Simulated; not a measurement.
C4Si2 (charge +1, doublet)

```csv
atom,x (Å),y (Å),z (Å)
Si,0.4608,-0.5948,-3.6454
Si,-0.4669,0.5885,3.6457
C,0.2421,-0.3076,-1.8964
C,-0.2399,0.3098,1.8963
C,0.0846,-0.1040,-0.6507
C,-0.0806,0.1080,0.6505
```

Geometry: PBE-D4/def2-SVP.

The calculation used an electronic-structure code, UKS PBE0-D4/def2-TZVP.

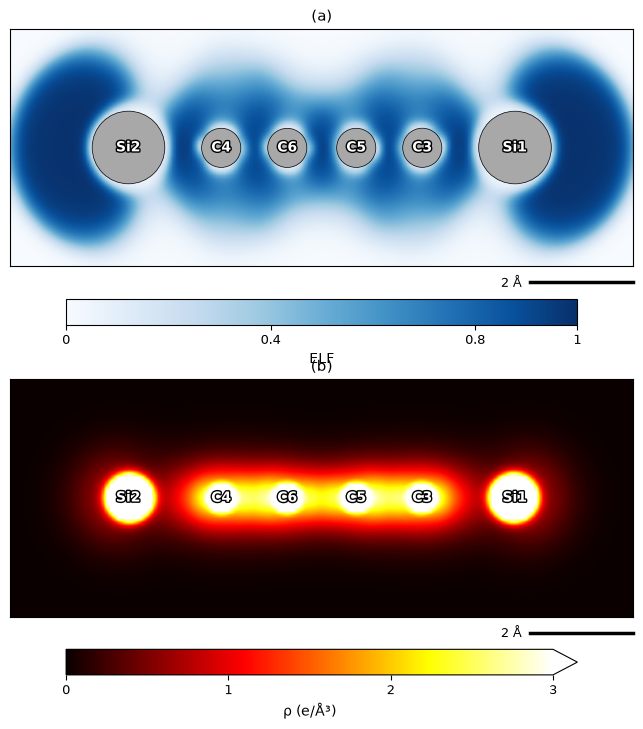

Figure 1. (a) electron localisation function; (b) total electron density on a plane that holds the molecular axis. Grey discs cover the atomic cores in the ELF map.

Question: Describe what can be read from this map.

Answer:
- Atoms in the plane: Si and C.
- C–C (1.27 Å): the density is about 2.5 e/Å³ at the midpoint; the ELF peaks at about 0.90 between the atoms: a short, multiple covalent bond.
- C–Si (1.79 Å): ρ is about 1 e/Å³ halfway; the ELF peaks at about 0.95 between the atoms (localised, covalent bonding).
- C–C (1.33 Å): ρ is about 2.3 e/Å³ halfway; the ELF peaks at about 0.90 between the atoms: a short, multiple covalent bond.
- The ELF also peaks beside Si2 and Si1, away from the bonds: non-bonding electrons, paired or unpaired.

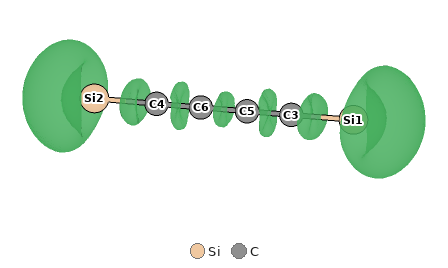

Figure 2. Isosurface of the ELF at 0.85 (green), seen from one side. Only the valence region is drawn (cores and ρ < 0.01 e/Å³ removed).

Question: Identify the bonds, lone pairs and shells in this picture.

Answer: At this value the surface marks out three regions between bonded C–C atoms (shared pairs), two regions between bonded C–Si atoms (shared pairs) and two lobes on Si, pointing away from the bonds (non-bonding electrons).

Cost: a run of the PBE0-D4/def2-TZVP single point behind this (6 atoms in its input) took 18 s of wall time on 4 threads of Arm Neoverse V2. Command: `dft run in.yaml --threads 4 --pin off --events-out ev --progress --plain --max-ram 8704MiB`. The host was shared with other jobs. The program was a development build.
